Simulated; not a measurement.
# CdPd: one candidate structure, part 2 of 2

Aim: relax CdPd from this start, AuCd (B19) type (Pmma, No. 51), and see where it ends.

DFT PBE, scalar-relativistic, plane waves, PAW. The steps go on from the part before.

### Step 4. Relaxing cell and atoms

Input file input.yaml:

```yaml
crystal:
  lattice:
    - [3.2299527853, 0.0, 0.0]
    - [0.0, 3.2299527853, 0.0]
    - [0.0, 0.0, 3.3468104286]
  atoms:
    - { symbol: Cd, position: [0.5, 0.5, 0.0] }
    - { symbol: Pd, position: [0.0, 0.0, 0.5] }
basis:
  ecutwfc: 420
kpoints:
  mp_grid: { grid: [18, 18, 16] }
hamiltonian:
  xc: pbe
scf:
  occupations: { method: gaussian, width: 0.1 }
output:
  forces: true
  stress: true
  eigenvalues: true
relax:
  adjacent_minimum: "off"
  f_tol: 0.01
  max_steps: 80
  cell: { stress_tol: 0.05 }
```

Launch:

```sh
> dft run input.yaml --threads 1 --pin off --max-ram 2560MiB --backend cpu --events-out ev --progress --plain --runs-dir out
```

What it wrote:

```text
Warning: RAYON_NUM_THREADS=1 ignored (pool sized by the plan → 1); use --threads N
Engine: dft, aarch64-unknown-linux-gnu
Pseudopotentials: kind: paw
Pseudopotential: Cd, paw, valence charge 20, recommended cutoff 420 eV (normal), Cd.paw
Pseudopotential: Pd, paw, valence charge 18, recommended cutoff 420 eV (normal), Pd.paw
Functional definition: PBE
  parameter kappa = 0.804
  parameter beta = 0.06672455060314922
  exchange = pbe_x(kappa = kappa, mu = beta*pi^2/3)
  correlation = pbe_c(beta = beta)
Crystal: 2 atoms, lattice volume = 34.916 Å³
Basis set: ecut = 420 eV, 707 PW (Γ), exchange–correlation on 48×48×48 points (8 copies of the dense FFT grid, shifted against one another)
Bands: 23, of which v1, the nominal top of the filled ones, is band 19 counted from 1 (18 counted from 0)
Symmetry: 16 space group operations
Space group: P4/mmm (ITA 123), of the structure as read, at distance tolerance 3.3e-5 Å
k-points: 495 of 5184
Non-local potential: Cd, projectors of the file, l = 0: 3, l = 1: 2, l = 2: 2, l = 3: 1
Non-local potential: Pd, projectors of the file, l = 0: 2, l = 1: 2, l = 2: 2, l = 3: 1
PAW form: soft (Blöchl's): semilocal exchange-correlation on the pseudo side does not see the compensation charge
PAW one-centre angular grid: Cd, 590 points (default); XC on 64 Gauss nodes
PAW one-centre angular grid: Pd, 590 points (default); XC on 64 Gauss nodes
Initial density: superposition of atomic densities (neutral atoms: chi_scale 0, normalization atom), corrected by the library's trained network
Initial wavefunctions: pseudopotential atomic-orbital guess
Functional: x = pbe(κ = 0.804, μ = 0.2195149727645171), c = pbe(β = 0.06672455060314922)
SCF iter   1: F=—  HF=-15228.114349 eV  |F-HF|=—  |Δ(HF+E_count)|=         —  Δρ=1.47e-3  dr2=3.32e-4  ethr=1.77e-3  ⟨swp⟩=5.4  Hψ=45497  notcnv=0
preconditioner: auto → Kerker (q_TF=auto, 2.767 Å⁻¹)  [metal: Δε(μ)=0.012 eV  Ē_g=11.620 eV  σ=0.100 eV  W_gap=0.07  n_scr=18 (ndim 8)  ℏωp=29.5 eV  f_vac=0.000  D(μ)=0.85/eV (n_scr^D=6)]
SCF iter   2: F=—  HF=-15228.115195 eV  |F-HF|=—  |Δ(HF+E_count)|=   8.46e-4  Δρ=7.10e-4  dr2=5.28e-5  ethr=8.73e-7  ⟨swp⟩=2.5  Hψ=23555  notcnv=0
SCF iter   3: F=—  HF=-15228.115277 eV  |F-HF|=—  |Δ(HF+E_count)|=   8.18e-5  Δρ=2.22e-4  dr2=9.33e-6  ethr=1.39e-7  ⟨swp⟩=2.0  Hψ=16790  notcnv=0
SCF iter   4: F=—  HF=-15228.115281 eV  |F-HF|=—  |Δ(HF+E_count)|=   4.46e-6  Δρ=4.91e-5  dr2=7.94e-7  ethr=2.45e-8  ⟨swp⟩=2.0  Hψ=14944  notcnv=0
SCF iter   5: F=—  HF=-15228.115281 eV  |F-HF|=—  |Δ(HF+E_count)|=   3.70e-9  Δρ=1.72e-5  dr2=1.23e-7  ethr=2.09e-9  ⟨swp⟩=2.3  Hψ=15841  notcnv=0
SCF iter   6: F=-15228.115281 eV  HF=-15228.115281 eV  |F-HF|=1.63e-9  |Δ(HF+E_count)|=   3.63e-8  Δρ=6.41e-6  dr2=1.27e-8  ethr=2.63e-10  ⟨swp⟩=4.3  Hψ=34862  notcnv=0
SCF 1 converged in 6 iterations: F = -15228.115281 eV  dr2 = 1.27e-8
relax step   1: F+E_penalty+E_count = -15228.11528114 eV  Δ(F+E_penalty+E_count) = +0.000e0 eV  max|allowed force component| = 4.142e-29 eV/Å  Δτ_max = 0.0000 Å  P = +0.351 GPa  Ω = 34.916 Å³  (6 SCF iters, dr2 threshold 1.00e-7 eV, accepted)
Crystal: 2 atoms, lattice volume = 35.146 Å³
Initial density: handed on by an earlier stage of this run
Initial wavefunctions: those handed on with the density
iter 1 solved again at ethr=1.49e-6 eV; its pass at ethr=3.10e-3 eV (dr2=5.65e-4 eV) is discarded
SCF iter   1: F=—  HF=-15228.115458 eV  |F-HF|=—  |Δ(HF+E_count)|=         —  Δρ=1.03e-3  dr2=5.61e-4  ethr=1.49e-6  ⟨swp⟩=2.3  Hψ=55328  notcnv=0
preconditioner: auto → Kerker (q_TF=auto, 2.764 Å⁻¹)  [metal: Δε(μ)=0.014 eV  Ē_g=11.573 eV  σ=0.100 eV  W_gap=0.08  n_scr=18 (ndim 8)  ℏωp=29.4 eV  f_vac=0.000  D(μ)=0.85/eV (n_scr^D=6)]
SCF iter   2: F=—  HF=-15228.115360 eV  |F-HF|=—  |Δ(HF+E_count)|=   9.84e-5  Δρ=4.30e-4  dr2=4.05e-5  ethr=1.48e-6  ⟨swp⟩=2.0  Hψ=13627  notcnv=0
SCF iter   3: F=—  HF=-15228.115380 eV  |F-HF|=—  |Δ(HF+E_count)|=   2.01e-5  Δρ=2.13e-4  dr2=1.43e-5  ethr=1.06e-7  ⟨swp⟩=2.0  Hψ=13392  notcnv=0
SCF iter   4: F=—  HF=-15228.115378 eV  |F-HF|=—  |Δ(HF+E_count)|=   2.67e-6  Δρ=4.71e-5  dr2=5.85e-7  ethr=3.77e-8  ⟨swp⟩=2.3  Hψ=15254  notcnv=0
SCF iter   5: F=-15228.115377 eV  HF=-15228.115377 eV  |F-HF|=7.67e-8  |Δ(HF+E_count)|=   7.25e-8  Δρ=1.53e-5  dr2=9.99e-8  ethr=5.26e-10  ⟨swp⟩=5.0  Hψ=43472  notcnv=0
SCF 2 converged in 5 iterations: F = -15228.115377 eV  dr2 = 9.99e-8
relax step   2: F+E_penalty+E_count = -15228.11537737 eV  Δ(F+E_penalty+E_count) = -9.623e-5 eV  max|allowed force component| = 3.234e-29 eV/Å  Δτ_max = 0.0000 Å  P = -0.384 GPa  Ω = 35.146 Å³  energy of the carried Pulay correction = -1.002e-4 eV  (5 SCF iters, dr2 threshold 2.00e-7 eV, accepted)
Crystal: 2 atoms, lattice volume = 35.088 Å³
iter 1 solved again at ethr=5.27e-7 eV; its pass at ethr=3.10e-3 eV (dr2=2.00e-4 eV) is discarded
SCF iter   1: F=—  HF=-15228.115806 eV  |F-HF|=—  |Δ(HF+E_count)|=         —  Δρ=5.77e-4  dr2=9.28e-5  ethr=5.27e-7  ⟨swp⟩=2.1  Hψ=54361  notcnv=0
preconditioner: auto → Kerker (q_TF=auto, 2.765 Å⁻¹)  [metal: Δε(μ)=0.012 eV  Ē_g=11.586 eV  σ=0.100 eV  W_gap=0.07  n_scr=18 (ndim 8)  ℏωp=29.4 eV  f_vac=0.000  D(μ)=0.85/eV (n_scr^D=6)]
SCF iter   2: F=—  HF=-15228.115828 eV  |F-HF|=—  |Δ(HF+E_count)|=   2.19e-5  Δρ=2.93e-4  dr2=1.52e-5  ethr=2.44e-7  ⟨swp⟩=2.0  Hψ=13020  notcnv=0
SCF iter   3: F=—  HF=-15228.115826 eV  |F-HF|=—  |Δ(HF+E_count)|=   1.70e-6  Δρ=1.21e-4  dr2=4.05e-6  ethr=4.00e-8  ⟨swp⟩=2.2  Hψ=16543  notcnv=0
SCF iter   4: F=—  HF=-15228.115826 eV  |F-HF|=—  |Δ(HF+E_count)|=   2.58e-7  Δρ=2.81e-5  dr2=2.62e-7  ethr=1.07e-8  ⟨swp⟩=2.0  Hψ=14021  notcnv=0
SCF iter   5: F=-15228.115826 eV  HF=-15228.115826 eV  |F-HF|=1.68e-8  |Δ(HF+E_count)|=   1.55e-8  Δρ=7.57e-6  dr2=2.71e-8  ethr=5.26e-10  ⟨swp⟩=4.2  Hψ=35356  notcnv=0
SCF 3 converged in 5 iterations: F = -15228.115826 eV  dr2 = 2.71e-8
relax step   3: F+E_penalty+E_count = -15228.11582591 eV  Δ(F+E_penalty+E_count) = -4.485e-4 eV  max|allowed force component| = 7.889e-30 eV/Å  Δτ_max = 0.0000 Å  P = -0.210 GPa  Ω = 35.088 Å³  energy of the carried Pulay correction = -7.592e-5 eV  (5 SCF iters, dr2 threshold 2.00e-7 eV, accepted)
[... from here on, the SCF cycles and remarks between the steps are left out ...]
relax step   4: F+E_penalty+E_count = -15228.11643046 eV  Δ(F+E_penalty+E_count) = -6.046e-4 eV  max|allowed force component| = 3.550e-30 eV/Å  Δτ_max = 0.0000 Å  P = -0.265 GPa  Ω = 35.100 Å³  energy of the carried Pulay correction = -8.281e-5 eV  (5 SCF iters, dr2 threshold 2.00e-7 eV, accepted)
relax step   5: F+E_penalty+E_count = -15228.12191114 eV  Δ(F+E_penalty+E_count) = -5.481e-3 eV  max|allowed force component| = 5.364e-29 eV/Å  Δτ_max = 0.0000 Å  P = -0.210 GPa  Ω = 35.050 Å³  energy of the carried Pulay correction = -7.053e-5 eV  (6 SCF iters, dr2 threshold 2.00e-7 eV, accepted)
relax step   6: F+E_penalty+E_count = -15228.13265029 eV  Δ(F+E_penalty+E_count) = -1.074e-2 eV  max|allowed force component| = 1.617e-29 eV/Å  Δτ_max = 0.0000 Å  P = +0.390 GPa  Ω = 34.800 Å³  energy of the carried Pulay correction = +2.308e-5 eV  (7 SCF iters, dr2 threshold 2.00e-7 eV, accepted)
relax step   7: F+E_penalty+E_count = -15228.12406317 eV  Δ(F+E_penalty+E_count) = +8.587e-3 eV  max|allowed force component| = 1.972e-31 eV/Å  Δτ_max = 0.0000 Å  P = +0.158 GPa  Ω = 34.744 Å³  energy of the carried Pulay correction = +3.323e-5 eV  (7 SCF iters, dr2 threshold 2.00e-7 eV, rejected (line search))
relax step   8: F+E_penalty+E_count = -15228.13345880 eV  Δ(F+E_penalty+E_count) = -8.085e-4 eV  max|allowed force component| = 2.524e-29 eV/Å  Δτ_max = 0.0000 Å  P = +0.055 GPa  Ω = 34.881 Å³  energy of the carried Pulay correction = -1.526e-5 eV  (9 SCF iters, accepted)
relax step   9: F+E_penalty+E_count = -15228.13345482 eV  Δ(F+E_penalty+E_count) = +3.979e-6 eV  max|allowed force component| = 2.564e-29 eV/Å  Δτ_max = 0.0000 Å  P = -0.003 GPa  Ω = 34.898 Å³  energy of the carried Pulay correction = -2.277e-5 eV  (4 SCF iters, dr2 threshold 1.26e-8 eV, accepted)
relax step  10: F+E_penalty+E_count = -15228.13446276 eV  Δ(F+E_penalty+E_count) = -1.008e-3 eV  max|allowed force component| = 1.073e-28 eV/Å  Δτ_max = 0.0000 Å  P = +0.112 GPa  Ω = 34.898 Å³  stress off target by 3.17e-1 GPa  SCF on the basis re-selected at this cell (its energy is not comparable with the rows above)  (7 SCF iters)
relax step  11: F+E_penalty+E_count = -15228.13465819 eV  Δ(F+E_penalty+E_count) = -1.954e-4 eV  max|allowed force component| = 2.199e-29 eV/Å  Δτ_max = 0.0000 Å  P = +0.042 GPa  Ω = 34.916 Å³  energy of the carried Pulay correction = -8.850e-6 eV  (5 SCF iters, dr2 threshold 2.00e-7 eV, accepted)
relax step  12: F+E_penalty+E_count = -15228.13465817 eV  Δ(F+E_penalty+E_count) = +2.283e-8 eV  max|allowed force component| = 1.026e-29 eV/Å  Δτ_max = 0.0000 Å  P = -0.001 GPa  Ω = 34.929 Å³  energy of the carried Pulay correction = -1.452e-5 eV  (5 SCF iters, dr2 threshold 1.30e-8 eV, accepted)
iter 1 solved again at ethr=6.31e-9 eV; its pass at ethr=3.10e-3 eV (dr2=2.40e-6 eV) is discarded
SCF iter   1: F=—  HF=-15228.134647 eV  |F-HF|=—  |Δ(HF+E_count)|=         —  Δρ=9.64e-5  dr2=8.48e-8  ethr=6.31e-9  ⟨swp⟩=3.5  Hψ=75399  notcnv=0
preconditioner: auto → Kerker (q_TF=auto, 2.767 Å⁻¹)  [metal: Δε(μ)=0.024 eV  Ē_g=11.627 eV  σ=0.100 eV  W_gap=0.13  n_scr=14 (ndim 8)  ℏωp=29.5 eV  f_vac=0.000  D(μ)=0.55/eV (n_scr^D=2)]
SCF iter   2: F=—  HF=-15228.134667 eV  |F-HF|=—  |Δ(HF+E_count)|=   1.92e-5  Δρ=4.90e-5  dr2=2.12e-8  ethr=2.23e-10  ⟨swp⟩=1.2  Hψ=11634  notcnv=0
SCF iter   3: F=—  HF=-15228.134669 eV  |F-HF|=—  |Δ(HF+E_count)|=   2.73e-6  Δρ=2.93e-6  dr2=1.71e-9  ethr=5.59e-11  ⟨swp⟩=2.5  Hψ=14856  notcnv=0
SCF iter   4: F=—  HF=-15228.134669 eV  |F-HF|=—  |Δ(HF+E_count)|=   4.07e-9  Δρ=4.52e-7  dr2=8.00e-11  ethr=4.49e-12  ⟨swp⟩=2.0  Hψ=13807  notcnv=0
SCF iter   5: F=-15228.134669 eV  HF=-15228.134669 eV  |F-HF|=5.46e-12  |Δ(HF+E_count)|=  9.09e-12  Δρ=1.56e-7  dr2=1.39e-11  ethr=1.00e-12  ⟨swp⟩=5.0  Hψ=44011  notcnv=0
SCF 13 converged in 5 iterations: F = -15228.134669 eV  dr2 = 1.39e-11
relax step  13: F+E_penalty+E_count = -15228.13466948 eV  Δ(F+E_penalty+E_count) = -1.132e-5 eV  max|allowed force component| = 1.262e-29 eV/Å  Δτ_max = 0.0000 Å  P = -0.001 GPa  Ω = 34.929 Å³  stress off target by 4.06e-3 GPa  SCF on the basis re-selected at this cell (its energy is not comparable with the rows above)  (5 SCF iters)
basis re-selected at this cell: Δ(F+E_penalty+E_count) = -1.132e-5 eV, ΔP = -0.001 GPa vs the last step (what re-selecting the basis moved, of the pressure what is left beyond the Pulay correction that the steps carried, after the strain that the cell walked since its last selection, with what the two solves' SCF thresholds leave and, on support functions, any second-order correction that the steps lacked; it is no measure of the basis error at this ecutwfc). This SCF's stress stands 4.06e-3 GPa from its target on what of the cell is left free (relax.cell.stress_tol is 5.00e-2 GPa) and its largest allowed force component is 1.26e-29 eV/Å (relax.f_tol is 1.00e-2 eV/Å): within both
SCF converged after 5 iterations
Free energy (F): -15228.134669 eV
Harris-Foulkes:  -15228.134669 eV  (|F-HF|=5.46e-12)
Internal energy: -15228.131897 eV  (E = F + TS)
E sigma→0 (E₀):  -15228.133283 eV
Entropy (-TS):   -0.002772 eV (-1.386 meV/atom)
Fermi energy:    17.380879 eV
--- Per-component energies (eV) ---
  E_band       = -513.184740
  E_kinetic    = 1019.861030
  E_local      = -4567.709819  (includes V_loc(G=0)·N_el)
  E_nonlocal   = 250.190665
  E_hartree    = 2043.812183
  E_xc         = -346.204111
  E_vxc        = -434.344315  (∫ρ·V_xc dr)
  E_paw        = -7833.096654  (= ΣΔE_a)
  E_vpaw       = -868.806880  (= ΣTr[D̂ρ^β])
  E_aug_tail   = 0.000236  (compensation charges beyond the density's cutoff)
  E_ewald      = -5794.985426
  E_smearing   = -0.002772  (= −TS)
  E_closure    = 0.000000  (closes the sum)
  Σ components = -15228.134669   (vs F -15228.134669, Δ=0.00e0)
--- Forces (eV/Å), atoms counted from 1 ---
  atom   1  Cd     0.00000000     0.00000000     0.00000000
  atom   2  Pd    -0.00000000    -0.00000000     0.00000000
  max |Σ_I F_I| component: 1.58e-29 eV/Å
--- Stress (GPa, compression-positive) ---
        0.000405       0.000000       0.000000
        0.000000       0.000405       0.000000
        0.000000       0.000000      -0.004056
  P = ⅓ Tr σ = -0.0011 GPa (-0.011 kbar)
--- Band table (eV; the first three rows and the last of 495) ---
  k-point 0: bands = ["-85.1241", "-66.7685", "-46.1796", "-46.1796", "-46.1513", "-32.5448", "-32.4717", "-32.4717", "8.1167", "8.3063", "9.0831", "9.0831", "9.1021", "9.3047", "13.9955", "14.3370", "15.6897", "15.6897", "15.9757", "20.2302", "25.4693", "25.4693", "25.9140"]
  k-point 1: bands = ["-85.1241", "-66.7685", "-46.1796", "-46.1796", "-46.1513", "-32.5450", "-32.4717", "-32.4717", "8.1206", "8.3159", "9.0841", "9.0841", "9.1546", "9.3060", "13.9876", "14.3259", "15.6655", "15.6655", "15.9726", "19.9104", "25.5623", "25.5623", "26.3130"]
  k-point 2: bands = ["-85.1241", "-66.7685", "-46.1796", "-46.1796", "-46.1515", "-32.5458", "-32.4717", "-32.4717", "8.1319", "8.3435", "9.0872", "9.0872", "9.3098", "9.3115", "13.9653", "14.2891", "15.5976", "15.5976", "15.9637", "19.1461", "25.8357", "25.8357", "27.3161"]
  k-point 494: bands = ["-85.1214", "-66.7602", "-46.2028", "-46.2028", "-46.1486", "-32.5392", "-32.5329", "-32.5329", "8.3268", "8.6089", "8.6089", "9.4077", "9.7082", "13.2845", "13.5397", "13.5397", "15.7713", "16.5606", "21.0404", "22.7860", "22.7860", "22.8296", "22.8296"]
--- Relaxed structure (11 steps of the walk, 10 accepted, 2 SCFs on fresh bases) ---
  F+E_penalty+E_count = -15228.13466948 eV   max|allowed force component| = 1.262e-29 eV/Å   (the final SCF, on the basis selected at the relaxed cell)
  cell:  # Å, volume = 34.9287 Å³
    - [3.060869268326714, 4.6912102733847e-34, 0.0]
    - [4.6912102733847e-34, 3.060869268326714, 0.0]
    - [0.0, 0.0, 3.728148042747761]
  atoms:
    - { symbol: Cd, position: [0.5, 0.5, 0.0] }
    - { symbol: Pd, position: [-2.1206519220389392e-35, -7.92014543562252e-36, 0.5] }
```

Wall time 4.1 min (1 thread of Arm Neoverse V1, shared host); peak memory 0.59 GiB.

Relaxation path:

```csv
step,E - E(step 1) (eV/cell),largest force component (eV/Å),pressure (GPa),volume (Å³)
1,0.0000,0.0000,0.35,34.92
2,-0.0001,0.0000,-0.38,35.15
3,-0.0005,0.0000,-0.21,35.09
4,-0.0011,0.0000,-0.27,35.10
5,-0.0066,0.0000,-0.21,35.05
6,-0.0174,0.0000,0.39,34.80
7,-0.0088,0.0000,0.16,34.74
8,-0.0182,0.0000,0.06,34.88
9,-0.0182,0.0000,0.00,34.90
10,-0.0192,0.0000,0.11,34.90
11,-0.0194,0.0000,0.04,34.92
12,-0.0194,0.0000,0.00,34.93
13,-0.0194,0.0000,0.00,34.93
```

Step 1 is the start. Steps 10, 13 each repeat the geometry before them on a plane-wave basis chosen anew, so the energy can jump there without any move. Step 7 was tried and not accepted.

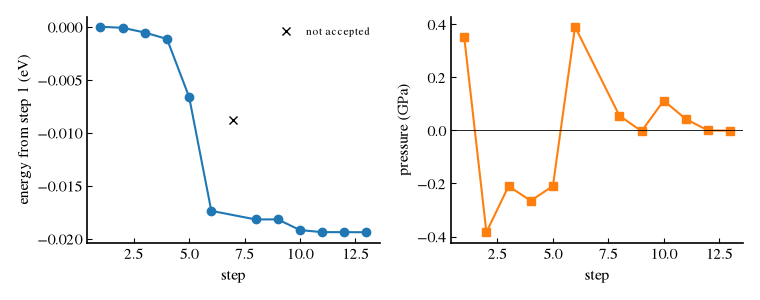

Energy and pressure along the relaxation.

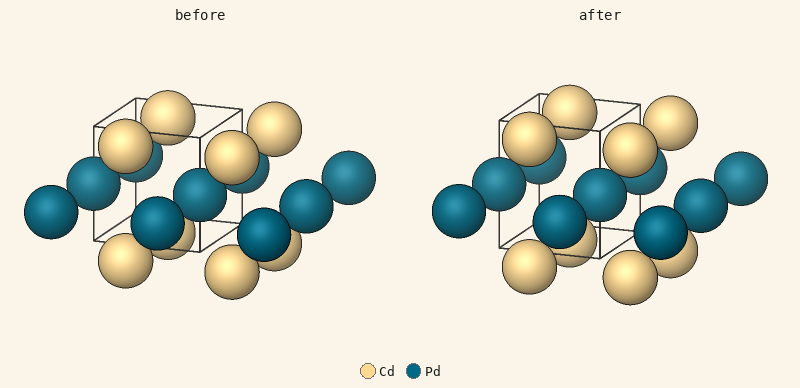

The structure before (left) and after (right) the relaxation, drawn at the same scale.

|  | before | after | change |
| --- | --- | --- | --- |
| a (Å) | 3.230 | 3.061 | -5.2 % |
| b (Å) | 3.230 | 3.061 | -5.2 % |
| c (Å) | 3.347 | 3.728 | +11.4 % |
| volume (Å³/atom) | 17.46 | 17.46 | 0.0 % |
| shortest distance (Å) | 2.831 | 2.856 | +0.9 % |
| space group (0.01 Å) | P4/mmm | P4/mmm | same |

Forces and stress were held to the start's 16 operations: a distortion of lower symmetry was not tested.

### Step 5. Changing settings: ecutwfc 51.4 Ry

Input file input.yaml:

```yaml
crystal:
  lattice:
    - [3.0608692683, 0.0, 0.0]
    - [0.0, 3.0608692683, 0.0]
    - [0.0, 0.0, 3.7281480427]
  atoms:
    - { symbol: Cd, position: [0.5, 0.5, 0.0] }
    - { symbol: Pd, position: [0.0, 0.0, 0.5] }
basis:
  ecutwfc: "51.4 Ry"
kpoints:
  mp_grid: { grid: [18, 18, 16] }
hamiltonian:
  xc: pbe
scf:
  occupations: { method: gaussian, width: 0.1 }
output:
  forces: true
  eigenvalues: true
  stress: true
```

Launch:

```sh
> dft run input.yaml --threads 1 --pin off --max-ram 2560MiB --backend cpu --events-out ev --progress --plain --runs-dir out
```

What it wrote (excerpt; [...] marks lines left out):

```text
Warning: RAYON_NUM_THREADS=1 ignored (pool sized by the plan → 1); use --threads N
[...]
[... 4 set-up lines as earlier in the session ...]
[...]
Crystal: 2 atoms, lattice volume = 34.929 Å³
Basis set: ecut = 699.3326265218916 eV, 1489 PW (Γ), exchange–correlation on 54×54×72 points (8 copies of the dense FFT grid, shifted against one another)
Bands: 23, of which v1, the nominal top of the filled ones, is band 19 counted from 1 (18 counted from 0)
[... 2 set-up lines as earlier in the session ...]
k-points: 495 of 5184
[...]
SCF iter   1: F=—  HF=-15228.139548 eV  |F-HF|=—  |Δ(HF+E_count)|=         —  Δρ=3.74e-3  dr2=4.86e-3  ethr=1.77e-3  ⟨swp⟩=5.6  Hψ=47285  notcnv=0
[...]
SCF iter   7: F=-15228.139341 eV  HF=-15228.139341 eV  |F-HF|=4.47e-9  |Δ(HF+E_count)|=   1.79e-8  Δρ=5.07e-6  dr2=9.47e-9  ethr=2.63e-10  ⟨swp⟩=4.8  Hψ=38494  notcnv=0
[...]
SCF converged after 7 iterations
Free energy (F): -15228.139341 eV
[...]
E sigma→0 (E₀):  -15228.137955 eV
Entropy (-TS):   -0.002773 eV (-1.386 meV/atom)
Fermi energy:    17.379705 eV
[...]
--- Forces (eV/Å), atoms counted from 1 ---
  atom   1  Cd     0.00000000    -0.00000000     0.00000000
  atom   2  Pd     0.00000000     0.00000000     0.00000000
[...]
--- Stress (GPa, compression-positive) ---
       -0.013126       0.000000       0.000000
        0.000000      -0.013126       0.000000
        0.000000       0.000000      -0.019909
  P = ⅓ Tr σ = -0.0154 GPa (-0.154 kbar)
--- Band table (eV; the first three rows and the last of 495) ---
  k-point 0: bands = ["-85.1293", "-66.7732", "-46.1831", "-46.1831", "-46.1548", "-32.5480", "-32.4750", "-32.4750", "8.1155", "8.3052", "9.0817", "9.0817", "9.1014", "9.3034", "13.9950", "14.3363", "15.6888", "15.6888", "15.9747", "20.2291", "25.4679", "25.4679", "25.9121"]
[...]
```

Run time: 37 s. Hardware: 1 thread of Arm Neoverse V1, shared host; peak memory 0.8 GiB.

```tsv
run	ending	energy change	pressure (GPa)	gap (eV)	force (eV/Å)	cycles	time
step 4	converged	0	0.0	0.00	0.00	-	4.1 min
variant	converged	-2.3 meV/atom	0.0	0.00	0.00	7	37 s
```

Changing the cutoff moves the energy by -2.3 meV/atom. More plane waves (699.333 against 420 eV) lower the energy, so the reference carries about that much basis error.

### Step 6. Results

This closing draws on all 2 parts. Changes of volume or cell count from the first structure of part 1.

Formation energies count from the elements, computed with the same settings in runs not shown here.

```
                          quantity                                                                      value
                              cell  a = 3.061 Å, b = 3.061 Å, c = 3.728 Å, α = 90.00°, β = 90.00°, γ = 90.00°
                       space group                                                           P4/mmm (No. 123)
                            volume                                                              17.46 Å³/atom
                   gap on the mesh                                                               none (metal)
formation energy from the elements                                                             -0.415 eV/atom
```

**Reading.** The structure ended in another space group than at the start: Pmma to P4/mmm. With -0.41 eV/atom it lies under the elements, which doesn't yet make it stable against other compounds of them.
